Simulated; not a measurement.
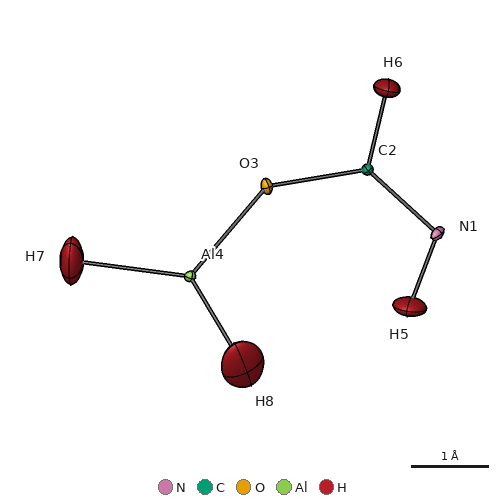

Displacement ellipsoids at the 50 % level, from the internal vibrations of the free molecule (harmonic, no overall translation or rotation; no half-axis is drawn under 0.075 Å). Vibrations computed with RKS PBE0-D4/def2-TZVP. Temperature: 0 K (zero-point motion alone).

Which atom has the largest mean-square displacement?

Answer. H8, with U_eq = 0.0490 Å².

Does H8 move more along its bond or across it?

Answer. Across it: the root-mean-square amplitude is 0.093 Å along the bond and up to 0.322 Å across, since bending and torsion are softer than stretching.

Give the displacement parameters, one line for each set of equivalent atoms.

| atom | U_eq (Å²) | rms amplitudes (Å) |
| --- | --- | --- |
| N1 | 0.0025 | 0.023, 0.031, 0.077 |
| C2 | 0.0020 | 0.027, 0.035, 0.064 |
| O3 | 0.0030 | 0.027, 0.056, 0.071 |
| Al4 | 0.00090 | 0.016, 0.021, 0.045 |
| H5 | 0.0279 | 0.079, 0.143, 0.239 |
| H6 | 0.0277 | 0.077, 0.113, 0.254 |
| H7 | 0.0403 | 0.098, 0.170, 0.287 |
| H8 | 0.0490 | 0.093, 0.186, 0.322 |

Run time: the PBE0-D4/def2-TZVP vibrational analysis behind this (8 atoms in its input) needed 99 s of wall time on 2 threads of Arm Neoverse V1. Launch command: `dft run in.yaml --threads 2 --pin off --events-out ev --progress --plain --max-ram 4352MiB`. The host was shared, and the program was a development build.
